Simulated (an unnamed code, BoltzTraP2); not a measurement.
## Carriers in Li3TeBr (invented, antiperovskite type)

Aim: where do the bands of Li3TeBr (invented, antiperovskite type) have their extrema, how heavy are electrons and holes, and what Seebeck coefficient follows?

Main program and level: unnamed code; DFT PBEsol, scalar-relativistic, plane waves, PAW.

### Step 1. Starting point

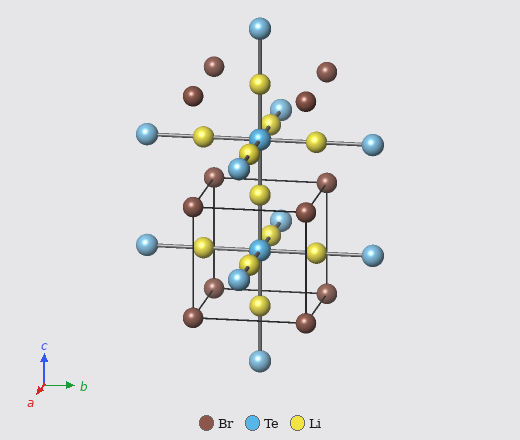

The cell as given, slightly off an axis (bromine brown, tellurium blue, lithium yellow). 1×1×2 cells are drawn. Some periodic images of atoms are drawn too.

### Step 2. A first look on a coarse mesh

A coarse mesh with broad smearing shows cheaply whether there is a gap and how far the cell is from rest. The later settings follow from it.

input.yaml reads:

```yaml
crystal:
  lattice:
    - [5.94, 0.0, 0.0]
    - [0.0, 5.94, 0.0]
    - [0.0, 0.0, 5.94]
  atoms:
    - { symbol: Br, position: [0.0, 0.0, 0.0] }
    - { symbol: Te, position: [0.5, 0.5, 0.5] }
    - { symbol: Li, position: [0.5, 0.5, 0.0] }
    - { symbol: Li, position: [0.5, 0.0, 0.5] }
    - { symbol: Li, position: [0.0, 0.5, 0.5] }
kpoints:
  mp_grid: { grid: [4, 4, 4] }
hamiltonian:
  xc: pbesol
scf:
  occupations: { method: gaussian, width: 0.1 }
output:
  forces: true
  stress: true
  eigenvalues: true
```

Run with:

```sh
> dft run input.yaml --threads 4 --pin off --max-ram 9216MiB --backend cpu --events-out ev --progress --plain --runs-dir out
```

Numbers of over 12 decimals in the logs are rounded to 6 here.

Output:

```text
Engine: dft, x86_64-unknown-linux-gnu
Pseudopotentials: kind: paw
Pseudopotential: Br, paw, valence charge 7, recommended cutoff 420 eV (normal), Br.paw
Pseudopotential: Te, paw, valence charge 16, recommended cutoff 420 eV (normal), Te.paw
Pseudopotential: Li, paw, valence charge 3, recommended cutoff 420 eV (normal), Li.paw
Functional definition: PBEsol
  exchange = pbesol_x
  correlation = pbesol_c
Crystal: 5 atoms, lattice volume = 209.585 Å³
Basis set: ecut = 420 eV, 4067 PW (Γ), exchange–correlation on 80×80×80 points (8 copies of the dense FFT grid, shifted against one another)
Bands: 21, of which v1, the nominal top of the filled ones, is band 16 counted from 1 (15 counted from 0)
Symmetry: 48 space group operations
Space group: Pm-3m (ITA 221), of the structure as read, at distance tolerance 5.9e-5 Å
k-points: 10 of 64
Non-local potential: Br, projectors of the file, l = 0: 2, l = 1: 2, l = 2: 2
Non-local potential: Te, projectors of the file, l = 0: 2, l = 1: 2, l = 2: 2, l = 3: 2
Non-local potential: Li, projectors of the file, l = 0: 3, l = 1: 2, l = 2: 1
PAW form: soft (Blöchl's): semilocal exchange-correlation on the pseudo side does not see the compensation charge
PAW frozen core: Br, regenerated for the run's functional, and the local potential with it (the file was generated under x = pbe(κ = 0.804, μ = 0.219515), c = pbe(β = 0.066725))
PAW frozen core: Te, regenerated for the run's functional, and the local potential with it (the file was generated under x = pbe(κ = 0.804, μ = 0.219515), c = pbe(β = 0.066725))
PAW one-centre angular grid: Br, 110 points (default); XC on 64 Gauss nodes
PAW one-centre angular grid: Te, 590 points (default); XC on 64 Gauss nodes
PAW one-centre angular grid: Li, 110 points (default); XC on 64 Gauss nodes
Initial density: superposition of atomic densities (neutral atoms: chi_scale 0, normalization atom), corrected by the library's trained network
Initial wavefunctions: pseudopotential atomic-orbital guess
Functional: x = pbesol(κ = 0.804, μ = 0.123457), c = pbesol(β = 0.046)
SCF iter   1: F=—  HF=-10250.683312 eV  |F-HF|=—  |Δ(HF+E_count)|=         —  Δρ=2.48e-3  dr2=3.14e-2  ethr=1.77e-3  ⟨swp⟩=7.0  Hψ=1097  notcnv=0
preconditioner: auto → Resta (q_TF=auto, 1.995 Å⁻¹)  ε∞=3.2  [insulator: Δε(μ)=2.501 eV  Ē_g=6.463 eV  σ=0.100 eV  W_gap=1.00  n_scr=26 (ndim 8)  ℏωp=9.6 eV  f_vac=0.152  D(μ)=0.00/eV (n_scr^D=0)  ε∞_Penn≈3.2]
SCF iter   2: F=—  HF=-10250.675729 eV  |F-HF|=—  |Δ(HF+E_count)|=   7.58e-3  Δρ=1.25e-3  dr2=6.86e-3  ethr=9.81e-5  ⟨swp⟩=1.9  Hψ=340  notcnv=0
SCF iter   3: F=—  HF=-10250.675027 eV  |F-HF|=—  |Δ(HF+E_count)|=   7.02e-4  Δρ=4.77e-4  dr2=1.37e-3  ethr=2.14e-5  ⟨swp⟩=1.9  Hψ=244  notcnv=0
automatic band count: iteration 3 solves 20 bands in place of 21: the levels show a gap, and the empty bands left out lie too high to hold charge; the band table lists the bands solved (type scf.n_extra_bands for more)
SCF iter   4: F=—  HF=-10250.675183 eV  |F-HF|=—  |Δ(HF+E_count)|=   1.57e-4  Δρ=1.10e-4  dr2=4.97e-5  ethr=4.27e-6  ⟨swp⟩=2.0  Hψ=260  notcnv=0
SCF iter   5: F=—  HF=-10250.675349 eV  |F-HF|=—  |Δ(HF+E_count)|=   1.65e-4  Δρ=3.84e-5  dr2=6.84e-6  ethr=1.55e-7  ⟨swp⟩=2.0  Hψ=280  notcnv=0
SCF iter   6: F=—  HF=-10250.675357 eV  |F-HF|=—  |Δ(HF+E_count)|=   7.99e-6  Δρ=1.12e-5  dr2=6.03e-7  ethr=2.14e-8  ⟨swp⟩=2.0  Hψ=280  notcnv=0
SCF iter   7: F=-10250.675358 eV  HF=-10250.675358 eV  |F-HF|=1.56e-7  |Δ(HF+E_count)|=   6.68e-7  Δρ=3.37e-6  dr2=4.55e-8  ethr=3.13e-10  ⟨swp⟩=7.8  Hψ=1033  notcnv=0
SCF 1 converged in 7 iterations: F = -10250.675358 eV  dr2 = 4.55e-8
  greatest PAW one-centre occupation: 0.999 electrons in one spin orbital (limit 2), on the Li atom at site 4 (counted from 0), in its partial waves of l = 0
SCF converged after 7 iterations
Free energy (F): -10250.675358 eV
Harris-Foulkes:  -10250.675358 eV  (|F-HF|=1.56e-7)
Internal energy: -10250.675358 eV  (E = F + TS)
E sigma→0 (E₀):  -10250.675358 eV
Fermi energy:    0.341330 eV
--- Per-component energies (eV) ---
  E_band       = -693.688123
  E_kinetic    = 371.894269
  E_local      = -2955.939988  (includes V_loc(G=0)·N_el)
  E_nonlocal   = -337.262409
  E_hartree    = 1450.170246
  E_xc         = -412.819540
  E_vxc        = -244.135887  (∫ρ·V_xc dr)
  E_paw        = -6847.102545  (= ΣΔE_a)
  E_vpaw       = -428.586424  (= ΣTr[D̂ρ^β])
  E_aug_tail   = -0.000143  (compensation charges beyond the density's cutoff)
  E_ewald      = -1520.082333
  E_core_change = 0.467086  (= ΣΔE_core)
  E_smearing   = -0.000000  (= −TS)
  E_closure    = -0.000000  (closes the sum)
  Σ components = -10250.675358   (vs F -10250.675358, Δ=0.00e0)
--- Forces (eV/Å), atoms counted from 1 ---
  atom   1  Br    -0.00000000     0.00000000    -0.00000000
  atom   2  Te     0.00000000    -0.00000000    -0.00000000
  atom   3  Li     0.00000000    -0.00000000     0.00000000
  atom   4  Li    -0.00000000    -0.00000000     0.00000000
  atom   5  Li     0.00000000    -0.00000000     0.00000000
  max |Σ_I F_I| component: 7.15e-29 eV/Å
--- Stress (GPa, compression-positive) ---
       -3.414789      -0.000000       0.000000
        0.000000      -3.414789       0.000000
        0.000000      -0.000000      -3.414789
  P = ⅓ Tr σ = -3.4148 GPa (-34.148 kbar)
--- Band table (eV; the first three rows and the last of 10) ---
  k-point 0: bands = [... 12 lower, -1.6394, -0.9230, -0.9230, -0.9230, 1.5330, 3.4871, 3.4871, 5.9182]
  k-point 1: bands = [... 12 lower, -1.5515, -1.1462, -0.9960, -0.9960, 2.1308, 3.6817, 3.7513, 5.0650]
  k-point 2: bands = [... 12 lower, -1.4218, -1.3380, -1.1116, -1.1116, 3.0238, 3.6458, 4.0998, 4.5440]
  k-point 9: bands = [... 12 lower, -1.5081, -1.3052, -1.3052, -1.3052, 3.4510, 3.4510, 3.4510, 5.4339]
```

Run time: 1.1 s. Hardware: 4 threads of AMD EPYC 9R45 (Zen 5), shared host; peak memory 0.5 GiB.

In the SCF lines HF is the Harris–Foulkes energy and dr2 the Hartree energy of the density residual, in eV; the loop may stop once dr2 is under the threshold and the program's other checks hold. Hψ counts applications of the Hamiltonian.

This step gave:

- free energy: -10250.6754 eV
- pressure: -3.415 GPa
- energy per atom: -2050.1351 eV
- volume per atom: 41.92 Å³
- VBM k: 0, -0.5, -0.5
- CBM k: 0, 0, 0
- gap on the ground-state mesh: 2.391 eV
- direct gap on the ground-state mesh: 2.456 eV

The cell starts stretched (-3.4 GPa), and the mesh shows a gap of 2.39 eV.

### Step 3. Relaxing the structure

Band edges move by tens of meV for each per cent of volume, so cell and ions are relaxed before anything is read from the bands.

input.yaml, the sections that differ from step 2:

```yaml
kpoints:
  mp_grid: { grid: [6, 6, 6] }
scf:
  occupations: { method: gaussian, width: 0.02 }
output:
  forces: true
  stress: true
  eigenvalues: true
  write_density: true
  write_potential: true
  elf: true
  volumetric_format: npy
relax:
  adjacent_minimum: "off"
  f_tol: 0.005
  max_steps: 80
  cell: { stress_tol: 0.05 }
# crystal, hamiltonian: as in step 2
```

Output:

```text
[...]
Crystal: 5 atoms, lattice volume = 209.585 Å³
Basis set: ecut = 420 eV, 4067 PW (Γ), exchange–correlation on 80×80×80 points (8 copies of the dense FFT grid, shifted against one another)
Bands: 21, of which v1, the nominal top of the filled ones, is band 16 counted from 1 (15 counted from 0)
Symmetry: 48 space group operations
[...]
k-points: 20 of 216
[...]
SCF iter   1: F=—  HF=-10250.682771 eV  |F-HF|=—  |Δ(HF+E_count)|=         —  Δρ=2.46e-3  dr2=3.06e-2  ethr=1.77e-3  ⟨swp⟩=7.8  Hψ=2283  notcnv=0
[...]
SCF iter   7: F=-10250.675409 eV  HF=-10250.675408 eV  |F-HF|=1.21e-7  |Δ(HF+E_count)|=   4.46e-7  Δρ=3.09e-6  dr2=3.74e-8  ethr=3.13e-10  ⟨swp⟩=14.6  Hψ=3407  notcnv=0
SCF 1 converged in 7 iterations: F = -10250.675409 eV  dr2 = 3.74e-8
[...]
relax step   1: F+E_penalty+E_count = -10250.67540855 eV  Δ(F+E_penalty+E_count) = +0.000e0 eV  max|allowed force component| = 3.440e-29 eV/Å  Δτ_max = 0.0000 Å  P = -3.415 GPa  Ω = 209.585 Å³  (7 SCF iters, dr2 threshold 1.00e-7 eV, accepted)
Crystal: 5 atoms, lattice volume = 180.403 Å³
Basis set: ecut = 420 eV, 3575 PW (Γ), exchange–correlation on 80×80×80 points (8 copies of the dense FFT grid, shifted against one another)
[...]
iter 1 solved again at ethr=4.31e-4 eV; its pass at ethr=3.10e-3 eV (dr2=1.38e-1 eV) is discarded
[...]
SCF iter   7: F=-10251.268395 eV  HF=-10251.268395 eV  |F-HF|=2.09e-7  |Δ(HF+E_count)|=   3.14e-6  Δρ=4.61e-6  dr2=6.28e-8  ethr=1.56e-9  ⟨swp⟩=15.4  Hψ=3340  notcnv=0
SCF 2 converged in 7 iterations: F = -10251.268395 eV  dr2 = 6.28e-8
[...]
relax step   2: F+E_penalty+E_count = -10251.26839493 eV  Δ(F+E_penalty+E_count) = -5.930e-1 eV  max|allowed force component| = 3.333e-30 eV/Å  Δτ_max = 0.0000 Å  P = -2.981 GPa  Ω = 180.403 Å³  energy of the carried Pulay correction = +1.243e-3 eV  (7 SCF iters, dr2 threshold 5.00e-7 eV, accepted)
Crystal: 5 atoms, lattice volume = 154.064 Å³
Basis set: ecut = 420 eV, 2969 PW (Γ), exchange–correlation on 80×80×80 points (8 copies of the dense FFT grid, shifted against one another)
[...]
SCF iter   7: F=-10251.674332 eV  HF=-10251.674332 eV  |F-HF|=1.37e-7  |Δ(HF+E_count)|=   2.53e-6  Δρ=4.80e-6  dr2=5.47e-8  ethr=1.56e-9  ⟨swp⟩=15.2  Hψ=3390  notcnv=0
SCF 3 converged in 7 iterations: F = -10251.674332 eV  dr2 = 5.47e-8
relax step   3: F+E_penalty+E_count = -10251.67433170 eV  Δ(F+E_penalty+E_count) = -4.059e-1 eV  max|allowed force component| = 3.037e-30 eV/Å  Δτ_max = 0.0000 Å  P = -1.739 GPa  Ω = 154.064 Å³  energy of the carried Pulay correction = +2.537e-3 eV  (7 SCF iters, dr2 threshold 5.00e-7 eV, accepted)
[...]
relax step   4: F+E_penalty+E_count = -10251.75642992 eV  Δ(F+E_penalty+E_count) = -8.210e-2 eV  max|allowed force component| = 6.279e-29 eV/Å  Δτ_max = 0.0000 Å  P = +1.041 GPa  Ω = 130.422 Å³  energy of the carried Pulay correction = +3.869e-3 eV  (7 SCF iters, dr2 threshold 5.00e-7 eV, accepted)
[...]
relax step   5: F+E_penalty+E_count = -10251.77605967 eV  Δ(F+E_penalty+E_count) = -1.963e-2 eV  max|allowed force component| = 1.172e-29 eV/Å  Δτ_max = 0.0000 Å  P = -0.172 GPa  Ω = 138.372 Å³  energy of the carried Pulay correction = +3.401e-3 eV  (6 SCF iters, dr2 threshold 5.00e-7 eV, accepted)
[...]
relax step   6: F+E_penalty+E_count = -10251.77681418 eV  Δ(F+E_penalty+E_count) = -7.545e-4 eV  max|allowed force component| = 4.782e-30 eV/Å  Δτ_max = 0.0000 Å  P = -0.013 GPa  Ω = 137.187 Å³  energy of the carried Pulay correction = +3.470e-3 eV  (5 SCF iters, dr2 threshold 7.39e-8 eV, accepted)
Basis set: ecut = 420 eV, 2721 PW (Γ), exchange–correlation on 72×72×72 points (8 copies of the dense FFT grid, shifted against one another)
[...]
SCF iter   5: F=-10251.774707 eV  HF=-10251.774707 eV  |F-HF|=7.64e-11  |Δ(HF+E_count)|=  7.06e-10  Δρ=1.52e-7  dr2=4.91e-11  ethr=1.00e-12  ⟨swp⟩=5.9  Hψ=2333  notcnv=0
SCF 7 converged in 5 iterations: F = -10251.774707 eV  dr2 = 4.91e-11
relax step   7: F+E_penalty+E_count = -10251.77470681 eV  Δ(F+E_penalty+E_count) = +2.107e-3 eV  max|allowed force component| = 2.781e-30 eV/Å  Δτ_max = 0.0000 Å  P = -0.020 GPa  Ω = 137.187 Å³  stress off target by 2.03e-2 GPa  SCF on the basis re-selected at this cell (its energy is not comparable with the rows above)  (5 SCF iters)
basis re-selected at this cell: Δ(F+E_penalty+E_count) = +2.107e-3 eV, ΔP = -0.008 GPa vs the last step (what re-selecting the basis moved, of the pressure what is left beyond the Pulay correction that the steps carried, after the strain that the cell walked since its last selection, with what the two solves' SCF thresholds leave and, on support functions, any second-order correction that the steps lacked; it is no measure of the basis error at this ecutwfc). The dense FFT grid was sized anew with the basis: this SCF ran on 36×36×36 points, the steps before it on 40×40×40, so part of this shift can come from that change (see relax.cell in the input reference). [rest of the remark cut]
SCF converged after 5 iterations
Free energy (F): -10251.774707 eV
[...]
Internal energy: -10251.774707 eV  (E = F + TS)
E sigma→0 (E₀):  -10251.774707 eV
Fermi energy:    2.822246 eV
[...]
--- Stress (GPa, compression-positive) ---
       -0.020340      -0.000000      -0.000000
       -0.000000      -0.020340      -0.000000
       -0.000000      -0.000000      -0.020340
  P = ⅓ Tr σ = -0.0203 GPa (-0.203 kbar)
--- Band table (eV; the first three rows and the last of 20) ---
  k-point 0: bands = [... 12 lower, -0.2553, 1.0387, 1.0387, 1.0387, 4.3728, 6.1575, 6.1575, 9.2411, ... 1 higher]
  k-point 1: bands = [... 12 lower, -0.1725, 0.8053, 0.9579, 0.9579, 4.8213, 6.2516, 6.4232, 8.2141, ... 1 higher]
  k-point 2: bands = [... 12 lower, 0.0553, 0.3742, 0.7311, 0.7311, 5.8377, 6.5154, 6.9538, 7.6226, ... 1 higher]
  k-point 19: bands = [... 12 lower, 0.0189, 0.3035, 0.3035, 0.3035, 6.1463, 6.1463, 6.1463, 9.0392, ... 1 higher]
--- Relaxed structure (6 steps of the walk, 6 accepted, 1 SCFs on fresh bases) ---
  F+E_penalty+E_count = -10251.77470681 eV   max|allowed force component| = 2.781e-30 eV/Å   (the final SCF, on the basis selected at the relaxed cell)
  cell:  # Å, volume = 137.1871 Å³
    - [5.157482, 0, 0]
    - [0, 5.157482, 0]
    - [0, 0, 5.157482]
  atoms:
    - { symbol: Br, position: [0, 0, 0] }
    - { symbol: Te, position: [0.5, 0.5, 0.5] }
    - { symbol: Li, position: [0.5, 0.5, 0] }
    - { symbol: Li, position: [0.5, 0, 0.5] }
    - { symbol: Li, position: [0, 0.5, 0.5] }
```

It took 3.8 s on 4 threads; peak memory 0.6 GiB.

The steps of the relaxation:

```tsv
step	energy less that of the first step (eV)	largest force component (eV/Å)	pressure (GPa)	volume (Å³)
1	0.0000	0.0000	-3.41	209.58
2	-0.5930	0.0000	-2.98	180.40
3	-0.9989	0.0000	-1.74	154.06
4	-1.0810	0.0000	1.04	130.42
5	-1.1007	0.0000	-0.17	138.37
6	-1.1014	0.0000	-0.01	137.19
7*	-1.0993	0.0000	-0.02	137.19
```

Relaxation steps marked * repeat the geometry before them on a plane-wave basis chosen anew for their cell, so energy and pressure can jump there.

The run keeps the 48 symmetry operations that it works with, so distortions that break them were not tested.

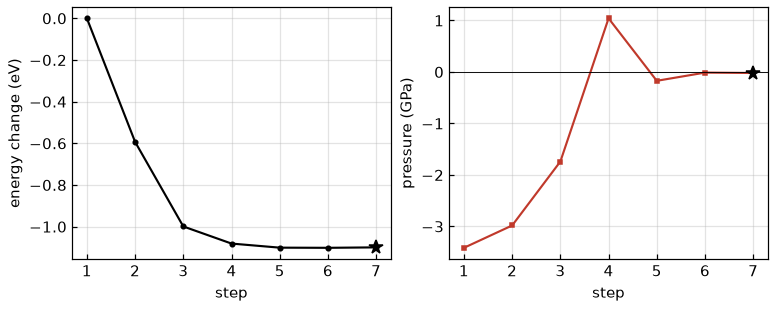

Energy and pressure along the relaxation. Stars mark steps on a basis chosen anew.

```tsv
cell as run	before	after	change
a (Å)	5.940	5.157	-13.2 %
b (Å)	5.940	5.157	-13.2 %
c (Å)	5.940	5.157	-13.2 %
volume (Å³/atom)	41.92	27.44	-34.5 %
```

The relaxed structure:

```xyz
5
Lattice="5.1575 0.0000 0.0000 0.0000 5.1575 0.0000 0.0000 0.0000 5.1575" Properties=species:S:1:pos:R:3 pbc="T T T"
Br    0.0000    0.0000    0.0000
Te    2.5787    2.5787    2.5787
Li    2.5787    2.5787    0.0000
Li    2.5787    0.0000    2.5787
Li    0.0000    2.5787    2.5787
```

Numbers from this step:

- free energy: -10251.7747 eV
- pressure: -0.02034 GPa
- energy per atom: -2050.3549 eV
- volume per atom: 27.44 Å³
- gap on the ground-state mesh: 3.101 eV
- direct gap on the ground-state mesh: 3.198 eV

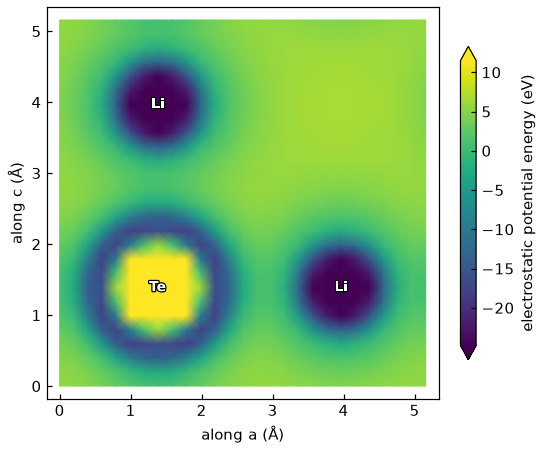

Electrostatic potential energy in the ac plane at fractional y = 0.500, with atoms of Te and Li within 0.2 Å of it. With pseudopotentials it is smooth inside the atoms' cores, unlike the true potential. The map starts off the cell's origin, so that atoms lie inside it.

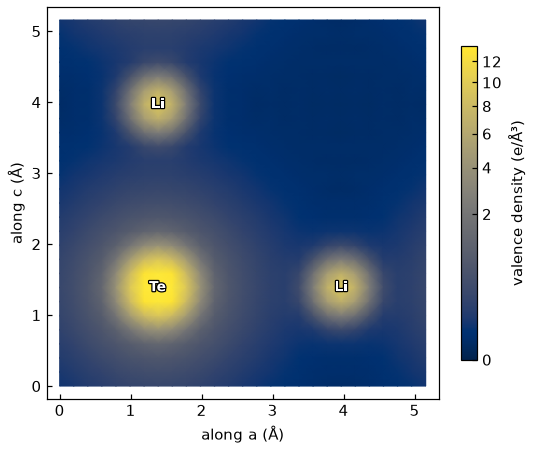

Valence density in the ac plane at fractional y = 0.500, with atoms of Te and Li within 0.2 Å of it. It is the smooth field of the valence electrons, not physical close to the nuclei. The map starts off the cell's origin, so that atoms lie inside it. The colour scale is stretched toward low values.

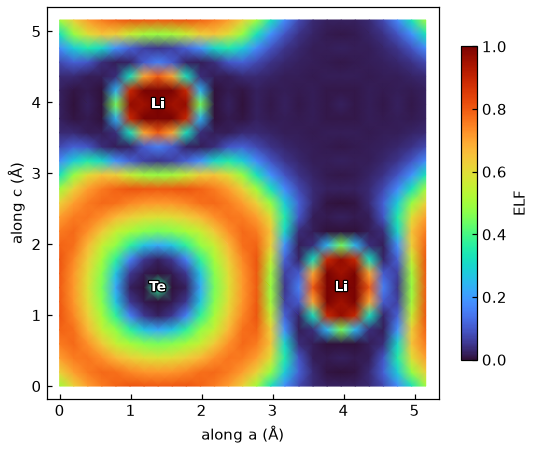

ELF in the ac plane at fractional y = 0.500, with atoms of Te and Li within 0.2 Å of it. It is the smooth field of the valence electrons, not physical close to the nuclei. The map starts off the cell's origin, so that atoms lie inside it.

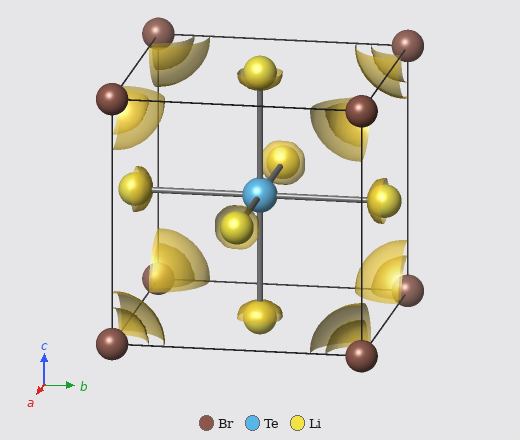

Surface of ELF = 0.85.

The relaxation ends with a pressure of -0.02 GPa.

### Step 4. Relaxation

This relaxation starts from the cell in which the run before ended, with a plane-wave basis chosen for that cell.

Changes to input.yaml since step 3:

```diff
@@ -2,5 +2,5 @@
   lattice:
-    - [5.94, 0.0, 0.0]
-    - [0.0, 5.94, 0.0]
-    - [0.0, 0.0, 5.94]
+    - [5.1574818839, 0.0, 0.0]
+    - [0.0, 5.1574818839, 0.0]
+    - [0.0, 0.0, 5.1574818839]
   atoms:
```

Output:

```text
[...]
Crystal: 5 atoms, lattice volume = 137.187 Å³
Basis set: ecut = 420 eV, 2721 PW (Γ), exchange–correlation on 72×72×72 points (8 copies of the dense FFT grid, shifted against one another)
Bands: 21, of which v1, the nominal top of the filled ones, is band 16 counted from 1 (15 counted from 0)
Symmetry: 48 space group operations
[...]
k-points: 20 of 216
[...]
cell:  # Å, volume = 137.1871 Å³
    - [5.1574818839, 0.0, 0.0]
    - [0.0, 5.1574818839, 0.0]
    - [0.0, 0.0, 5.1574818839]
  atoms:
    - { symbol: Br, position: [0.0, 0.0, 0.0] }
    - { symbol: Te, position: [0.500000, 0.500000, 0.500000] }
    - { symbol: Li, position: [0.500000, 0.500000, 0.0] }
    - { symbol: Li, position: [0.500000, 0.0, 0.500000] }
    - { symbol: Li, position: [0.0, 0.500000, 0.500000] }
[key lines of the parts left out:]
SCF converged after 5 iterations
Free energy (F): -10251.774707 eV
Fermi energy:    2.822252 eV
P = ⅓ Tr σ = -0.0203 GPa (-0.203 kbar)
```

Run time: 0.91 s. Hardware: 4 threads; peak memory 0.53 GiB; 2.8 s of CPU time.

Little changed from the start: no atom moved by 0.005 Å and no cell edge by 0.1 %.

### Step 5. Tight relaxation

The runs that follow take small differences, which need a base closer to rest than an ordinary relaxation gives.

input.yaml, the sections that differ from step 4:

```yaml
scf:
  occupations: { method: fixed }
output:
  forces: true
  stress: true
  eigenvalues: true
relax:
  adjacent_minimum: "off"
  f_tol: 0.001
  max_steps: 60
  cell: { stress_tol: 0.01 }
# crystal, kpoints, hamiltonian: as in step 4
```

Output:

```text
[...]
Crystal: 5 atoms, lattice volume = 137.187 Å³
Basis set: ecut = 420 eV, 2721 PW (Γ), exchange–correlation on 72×72×72 points (8 copies of the dense FFT grid, shifted against one another)
Bands: 21, of which v1, the nominal top of the filled ones, is band 16 counted from 1 (15 counted from 0)
Symmetry: 48 space group operations
[...]
k-points: 20 of 216
[...]
--- Relaxed structure (2 steps of the walk, 2 accepted, 1 SCFs on fresh bases) ---
[...]
cell:  # Å, volume = 137.0719 Å³
    - [5.156039, 0, 0]
    - [0, 5.156039, 0]
    - [0, 0, 5.156039]
  atoms:
    - { symbol: Br, position: [0, 0, 0] }
    - { symbol: Te, position: [0.5, 0.5, 0.5] }
    - { symbol: Li, position: [0.5, 0.5, 0] }
    - { symbol: Li, position: [0.5, 0, 0.5] }
    - { symbol: Li, position: [0, 0.5, 0.5] }
[key lines of the parts left out:]
SCF converged after 5 iterations
Free energy (F): -10251.774714 eV
Fermi energy:    1.277191 eV
P = ⅓ Tr σ = -0.0045 GPa (-0.045 kbar)
```

It took 1.3 s on 4 threads; peak memory 0.52 GiB.

Little changed from the start: no atom moved by 0.005 Å and no cell edge by 0.1 %.

Numbers from this step:

```
pressure                     : -0.004513 GPa
volume per atom              : 27.41 Å³
gap on the ground-state mesh : 3.103 eV
```

[end of part 1 of 3]

[Launcher and loader lines and one remark on files are left out of these logs.]

[Logs are printed without paths, hosts, clocks, repeated set-up lines and the standing remarks that a program may print on its own settings, such as how far it seeks lower states.]

[Hosts, paths, dates, database ids (printed as entryN), source tags and the programs' standing remarks are cut or masked in the printed files.]
